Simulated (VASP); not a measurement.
**Si (slab): density, localisation and related maps**

Input file:

```
SYSTEM = Si
ALGO = Fast ; DIPOL = 0.5 0.5 0.500
EDIFF = 1E-6 ; ENCUT = 520
GGA = PE ; IDIPOL = 3
ISIF = 2 ; ISMEAR = 0
KPAR = 4 ; LASPH = .TRUE.
LCHARG = .TRUE. ; LDIPOL = .TRUE.
LREAL = .FALSE. ; LVACPOTAV = .TRUE.
LVHAR = .TRUE. ; LWAVE = .FALSE.
NELM = 80 ; PREC = Accurate
SIGMA = 0.03
```

Launched as:

```sh
cat potpaw_PBE.64/Si/POTCAR > POTCAR
mpirun -np 4 vasp_std > vasp.out
```

All numbers below come from VASP 6.6.1, Kohn-Sham DFT of a periodic cell, PBE, VASP PAW PBE potentials, recommended.

In a PAW calculation such maps are meaningful between the atoms, not at the nuclei.

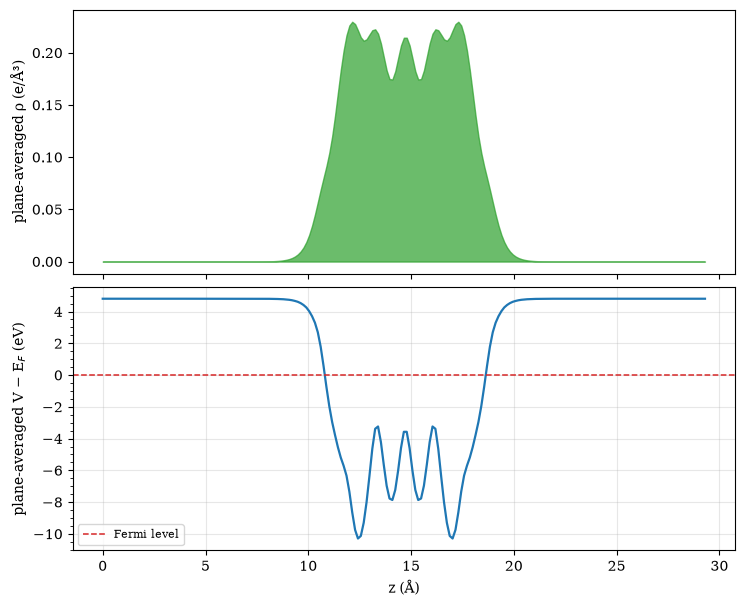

Figure 1. Plane average of the electrostatic potential energy of an electron and of the valence electron density across the slab.

How far above the Fermi level of the calculation is the vacuum level?

4.8 eV. The slab has a gap, so the Fermi level lies inside it and this isn't a work function in the metallic sense.

How thick is the slab, and how wide the vacuum?

The outermost nuclei are 7.0 Å apart, in 8 atomic planes; the vacuum between periodic images is 22.5 Å wide.

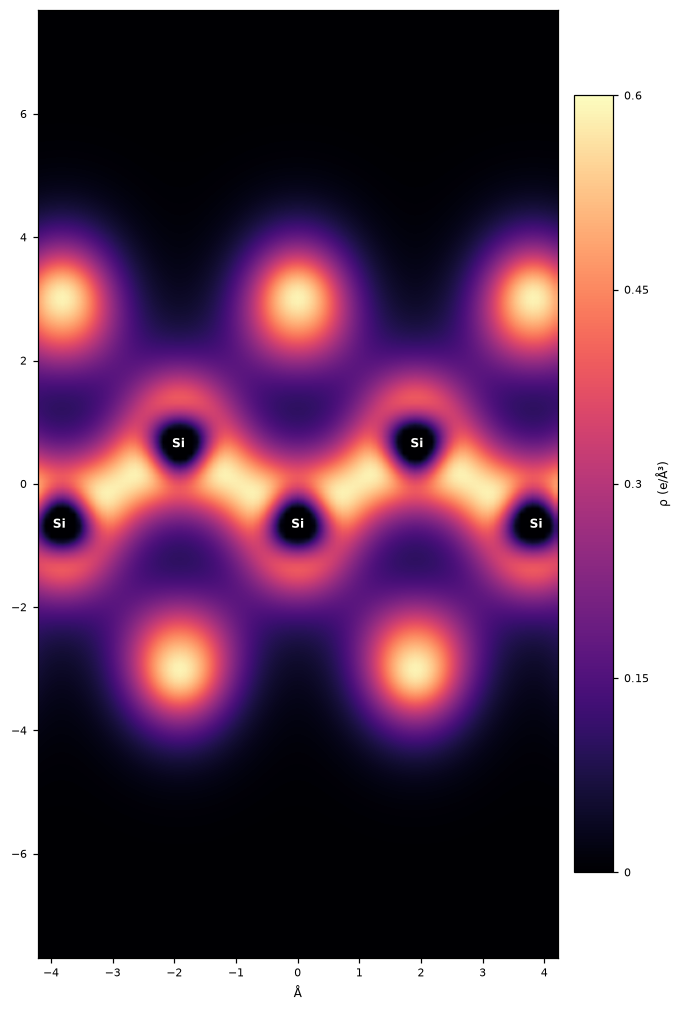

Figure 2. Valence pseudo-density on the (100) plane of the calculation cell, a cut from vacuum to vacuum.

Read the bonding off the picture.

- The section cuts through Si sites.
- Atoms just off the plane (Si, 0.8 Å away) can leave unmarked features too.
- Si–Si (2.33 Å): the density is about 0.58 e/Å³ at the midpoint.
- The density dies away to nearly zero in the vacuum.

Timing: the VASP run behind this took 3.6 min of wall time on 4 MPI ranks of Intel Xeon Platinum 8488C (Sapphire Rapids). The host was shared, so the time is rough.
